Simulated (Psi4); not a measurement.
# HS (SMILES [SH]), step by step

Wanted: a geometry optimisation (UB97-3c/def2-mTZVP), then vibrational wavenumbers, then the energy (UMP2/cc-pVTZ) of HS. 

Program for the calculation: Psi4 1.11.

## 1. The molecule

HS has 2 atoms, charge 0, and is taken as a doublet. As SMILES, `[SH]`. The coordinates come from a GFN2-xTB relaxation. The run starts from this shape.

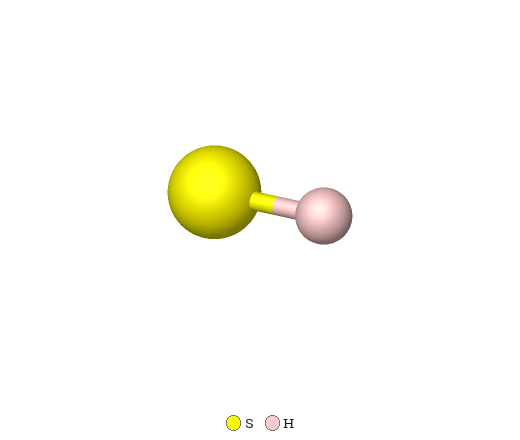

Viewed from a chosen angle; sulfur yellow, hydrogen pink.

## 2. A geometry optimisation at UB97-3c/def2-mTZVP (density fitting) (run 1)

Contents of hs.xyz:

```xyz
2
HS
S      0.568010    -0.185670     0.292090
H     -0.568010     0.185670    -0.292090
```

Contents of hs.py:

```python
import psi4

psi4.set_memory('1600 MB')
psi4.set_num_threads(1)
psi4.set_output_file('output.dat', False)

with open('hs.xyz') as f:
    atoms = ''.join(f.readlines()[2:])
geom = psi4.geometry('0 2\n' + atoms + '')

psi4.set_options({
    'reference': 'uks',
    'geom_maxiter': 60,
})

result = psi4.optimize("b97-3c", molecule=geom)
print(f'b97-3c energy: {result:.10f} Eh')
geom.save_xyz_file('final.xyz', False)
```

Launch:

```bash
$ python hs.py
```

output.dat:

```text
Psi4 1.11 release

gradient() will perform analytic gradient computation.

   => Loading Basis Set <=

    Name: DEF2-MTZVP
    Role: ORBITAL
    Keyword: BASIS

   => B973C: Empirical Dispersion <=

        s6 =       1.000000
        s8 =       1.500000
        a1 =       0.370000
        a2 =       4.100000
        s9 =       1.000000

         ---------------------------------------------------------
                                   SCF
                              UKS Reference
                        1 Threads,   1525 MiB Core
         ---------------------------------------------------------

  ==> Geometry <==

    Molecular point group: c2v
    Full point group: C_inf_v

    Geometry (in Angstrom), charge = 0, multiplicity = 2:

[... 134 lines left out ...]
   @DF-UKS iter SAD:  -398.47634375525615   -3.98476e+02   0.00000e+00
[... 24 lines left out ...]
   @DF-UKS iter  11:  -398.67967557731089    0.00000e+00   2.13475e-09 DIIS
[... 61 lines left out ...]
    Two-Electron Energy =                 183.9943460536219106
[... 162 lines left out ...]
	   Step    Total Energy     Delta E     Max Force     RMS Force      Max Disp      RMS Disp   ~
[... 199 lines left out ...]
   @DF-UKS iter   7:  -398.67994438194768   -4.20641e-12   2.55149e-08 DIIS
[... 61 lines left out ...]
    One-Electron Energy =                -562.8598431276733436
[... 158 lines left out ...]
	Measures of convergence in internal coordinates in au.
[... 3 lines left out ...]
	----------------------------------------------------------------------------------------------
	   Step    Total Energy     Delta E     Max Force     RMS Force      Max Disp      RMS Disp
	----------------------------------------------------------------------------------------------
	  Convergence Criteria     1.00e-06 *    3.00e-04 *             o    1.20e-03 *             o
	----------------------------------------------------------------------------------------------
	     2    -398.67994438   -2.69e-04      2.57e-04 *    2.57e-04 o    9.62e-04 *    9.62e-04 o  ~
	----------------------------------------------------------------------------------------------

Next Geometry in Ang
	Fragment 1 (Ang)

	    S  -0.0000000000  -0.0000000000   0.0416255902
	    H   0.0000000000   0.0000000000  -1.3127009675

    Final optimized geometry and variables:
    Molecular point group: c2v
    Full point group: C_inf_v

    Geometry (in Angstrom), charge = 0, multiplicity = 2:

    S           -0.000000000000     0.000000000000     0.041370992117
    H            0.000000000000    -0.000000000000    -1.312446369386
```

On the terminal:

```text
Optimizer: Optimization complete!
b97-3c energy: -398.6799443819 Eh
```

Wall time 8.7 s (1 thread of Intel Xeon Platinum 8259CL at 2.50GHz (Skylake/Cascade Lake), shared host); peak memory 0.26 GiB.

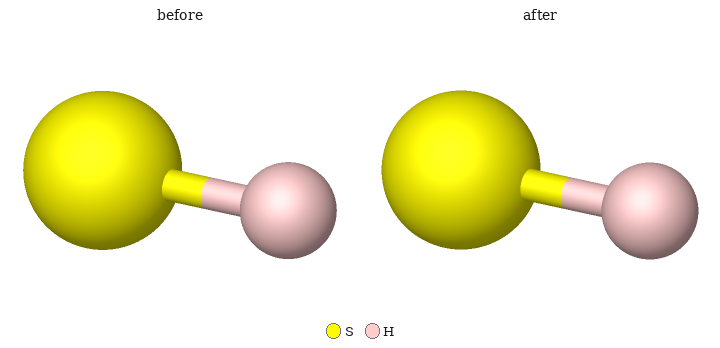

Before and after, at one scale.

After the run. Bond lengths: S1–H2 1.354 Å.

## 3. Vibrational wavenumbers at UB97-3c/def2-mTZVP (density fitting) (run 2)

Contents of job.inp:

```
memory 1.6 GB

molecule system {
  0 2
  S
  H 1 1.353818
  symmetry c1
}

set globals {
  reference                  uks
  t                          400.0
  rotational_symmetry_number 1
}

result, w = frequency("b97-3c", return_wfn=True)
```

Launch:

```bash
$ psi4 job.inp job.out -n 1
```

job.out:

```text
Psi4 1.11 release

         ----------------------------------------------------------
                                   FINDIF
         ----------------------------------------------------------

[... 218 lines left out ...]
   @DF-UKS iter  20:  -398.67994438169507    2.12219e-09   1.40005e-06 DIIS
[... 286 lines left out ...]
   @S   Expected:                5.000000000E-01
[... 254 lines left out ...]
    Weights Tolerance      =       1.00E-15
[... 159 lines left out ...]
 Dipole Z            :         -0.8066763            1.2292873            0.4226109
[... 159 lines left out ...]
    VV10 Nonlocal Energy =                  0.0000000000000000
[... 214 lines left out ...]
    One-Electron Energy =                -562.8354094911089760
[... 366 lines left out ...]
    Translational S                         37.871 [cal/(mol K)]      158.454 [J/(mol K)]       0.06035193 [mEh/K] (mol. weight = 32.9799 [u], P = 101325.00 [Pa])
[... 49 lines left out ...]
  Gibbs free energy, G = H - T * S
    Electronic contrib to G beyond E_e      -0.551 [kcal/mol]       -2.305 [kJ/mol]      -0.00087803 [Eh]
    Translational contrib to G             -13.161 [kcal/mol]      -55.067 [kJ/mol]      -0.02097396 [Eh]
    Rotational contrib to G                 -2.691 [kcal/mol]      -11.259 [kJ/mol]      -0.00428847 [Eh]
    Vibrational contrib to G                 3.722 [kcal/mol]       15.575 [kJ/mol]       0.00593205 [Eh]
  Correction G                             -12.681 [kcal/mol]      -53.057 [kJ/mol]      -0.02020841 [Eh]
  Total G, Gibbs energy at  400.00 [K]                                                 -398.70015279 [Eh]
  *** Absolute Gibbs energy, not a free energy of formation ***

    Psi4 run time: 0:00:26.28

[set-up sections that repeat, and orbital energies of the middle runs, are left out above]
```

Wall time 28 s (1 thread of Intel Xeon Platinum 8259CL at 2.50GHz (Skylake/Cascade Lake), shared host); peak memory 0.25 GiB.

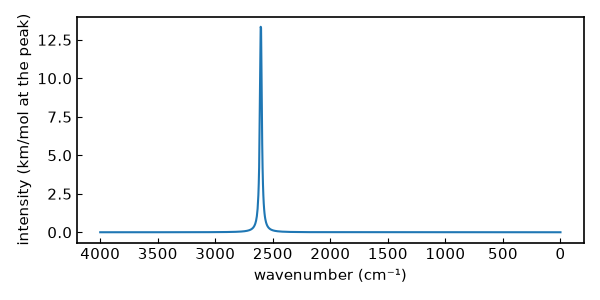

Harmonic infrared spectrum, unscaled, lines broadened by 10 cm⁻¹.

## 4. A single-point energy at UMP2/cc-pVTZ (density fitting, density fitting for correlation) (run 3)

Contents of calc.py:

```python
import psi4

psi4.set_memory('1600 MB')
psi4.set_num_threads(1)
psi4.core.set_output_file('output.dat', False)

m = psi4.geometry("""
0 2
S      0.568624    -0.185871     0.292406
H     -0.587478     0.192034    -0.302101
units angstrom
symmetry c1
""")

options = {'reference': 'uhf', 'freeze_core': True}
psi4.set_options(options)

energy_value = psi4.energy("mp2/cc-pVTZ")
print('E =', round(energy_value, 9))
```

Launch:

```bash
$ python calc.py
```

output.dat:

```text
SCF Algorithm Type (re)set to DF.

   => Loading Basis Set <=

    Name: CC-PVTZ
    Role: ORBITAL
    Keyword: BASIS

         ---------------------------------------------------------
                                   SCF
                              UHF Reference
                        1 Threads,   1525 MiB Core
         ---------------------------------------------------------

  ==> Geometry <==

    Molecular point group: c1
    Full point group: C_inf_v

    Geometry (in Angstrom), charge = 0, multiplicity = 2:

[... 92 lines left out ...]
   @DF-UHF iter   1:  -398.08512864738680   -4.41106e-01   3.37021e-03 ADIIS/DIIS
[... 5 lines left out ...]
   @DF-UHF iter   7:  -398.10483404407375   -2.61593e-07   3.25994e-06 DIIS
[... 5 lines left out ...]
  Energy and wave function converged.
[... 41 lines left out ...]
    Final Occupation by Irrep:
[... 37 lines left out ...]
 Dipole X            :         -0.0000000            0.0000000           -0.0000000
[... 39 lines left out ...]
	 Opposite-Spin Energy      =      -0.1195968785797131 [Eh]
[... 10 lines left out ...]
	 SCS Total Energy          =    -398.2589334010269795 [Eh]
[... 2 lines left out ...]
	total time  =          0 seconds =       0.00 minutes
```

On the terminal:

```text
E = -398.256180085
```

Run time: 3 s. Hardware: 1 thread of Intel Xeon Platinum 8259CL at 2.50GHz (Skylake/Cascade Lake), shared host; peak memory 0.27 GiB.

## 5. Summary of results

```
                                                                         quantity             value
                               run 1, UB97-3c/def2-mTZVP: total energy at the end     -398.67994 Eh
                                         run 1, UB97-3c/def2-mTZVP: dipole moment            1.07 D
                    run 1, UB97-3c/def2-mTZVP: HOMO energy (highest over α and β)          -5.97 eV
                     run 1, UB97-3c/def2-mTZVP: LUMO energy (lowest over α and β)          -5.79 eV
                                           run 1, UB97-3c/def2-mTZVP: bond length           1.354 Å
                                                  run 1, UB97-3c/def2-mTZVP: ⟨S²⟩             0.754
                                   run 2, UB97-3c/def2-mTZVP: harmonic wavenumber         2604 cm⁻¹
                                     run 2, UB97-3c/def2-mTZVP: zero-point energy       15.6 kJ/mol
run 2, UB97-3c/def2-mTZVP: ideal-gas entropy at 400 K (symmetry number 1 as used)  48.0 cal/(mol K)
                                                run 3, UMP2/cc-pVTZ: total energy     -398.25618 Eh
  run 3, UMP2/cc-pVTZ: HOMO energy (Hartree–Fock orbitals) (highest over α and β)         -10.33 eV
   run 3, UMP2/cc-pVTZ: LUMO energy (Hartree–Fock orbitals) (lowest over α and β)           0.25 eV
                 run 3, UMP2/cc-pVTZ: correlation energy (5 core orbitals frozen)        -151.3 mEh
                                                        run 3, UMP2/cc-pVTZ: ⟨S²⟩             0.763
```

**Reading.** The optimisation (run 1, UB97-3c/def2-mTZVP) took 2 steps and changed the energy by -0.007 eV. The one mode is real, so the shape is a minimum at this level.
